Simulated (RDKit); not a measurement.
**NOF (nitrosyl fluoride) at UFF**

We compute a geometry optimisation of NOF (nitrosyl fluoride). Input form: a Python script.

The calculation is run with RDKit 2026.09.1.

1 further run of the same task is left out (set aside as unsound or not needed).

### 1 The system as given

The species is NOF (3 atoms), meant as a singlet with charge 0. As SMILES, `O=NF`. The shape is that of a GFN2-xTB optimisation. The run starts from this shape.

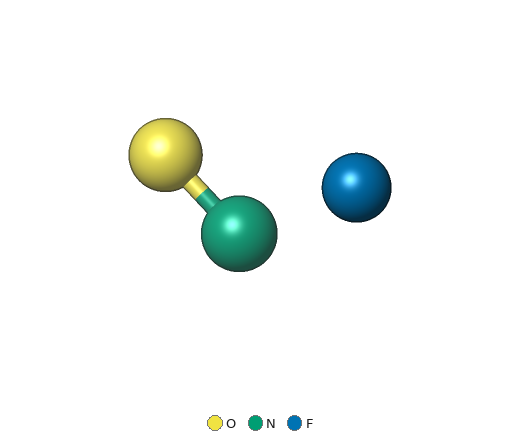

The structure, seen from a chosen angle (oxygen yellow, nitrogen teal, fluorine blue).

### 2 A geometry optimisation at UFF

mol.xyz reads:

```xyz
3

O      0.881240     0.243070     0.511850
N      0.147270    -0.481640     0.029090
F     -1.028520     0.238580    -0.540950
```

run.py reads:

```python
# UFF minimise with RDKit
import json
import numpy as np
from rdkit import Chem
from rdkit.Chem import AllChem
from rdkit.Chem import rdDetermineBonds

molecule = Chem.MolFromXYZFile("mol.xyz")
rdDetermineBonds.DetermineBonds(molecule, charge=0)
print("perceived SMILES:", Chem.MolToSmiles(Chem.RemoveHs(molecule)))
symbols = [a.GetSymbol() for a in molecule.GetAtoms()]
start = molecule.GetConformer().GetPositions().copy()

ff = AllChem.UFFGetMoleculeForceField(molecule)
e0 = ff.CalcEnergy()
print(f"start   E = {e0:.5f} kcal/mol")
path, flag, n = [], 1, 0
while flag and n < 2000:
    flag = ff.Minimize(maxIts=20, forceTol=0.0001)
    n += 20
    path.append((n, ff.CalcEnergy(), molecule.GetConformer().GetPositions().tolist()))
    print(f"{n:5d}   E = {path[-1][1]:.5f} kcal/mol")
print("converged" if flag == 0 else "iteration limit reached")
final = molecule.GetConformer().GetPositions()
for a, p in zip(symbols, final):
    print(f"{a:<2} {p[0]:11.5f} {p[1]:11.5f} {p[2]:11.5f}")
print(f"energy gained {e0 - path[-1][1]:.4f} kcal/mol")
json.dump(dict(symbols=symbols, start=start.tolist(), start_energy=e0, energy=path[-1][1], final=final.tolist(), path=path, success=flag == 0), open("results.json", "w"))
```

Started as:

```sh
python run.py
```

Standard output:

```text
perceived SMILES: O=NF
start   E = 22.68852 kcal/mol
   20   E = 0.00000 kcal/mol
converged
O      0.91225     0.26456     0.53126
N      0.08644    -0.41450     0.00283
F     -0.99870     0.14995    -0.53410
energy gained 22.6885 kcal/mol
```

Wall time 0.16 s (1 thread of AMD EPYC 9R45 (Zen 5), shared host).

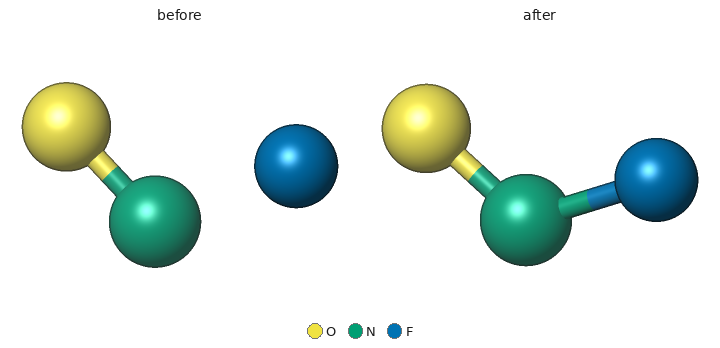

Before and after, at one scale.

After the run. Bond lengths: O1–N2 1.193 Å, N2–F3 1.336 Å. Angles: O1–N2–F3 120.0°.

### 3 Summary of results

At UFF:

```
                      quantity       value
steric energy (arbitrary zero)  0.00000 Eh
```

In words: At the final geometry: Bond lengths: O1–N2 1.193 Å, N2–F3 1.336 Å. Angles: O1–N2–F3 120.0°.
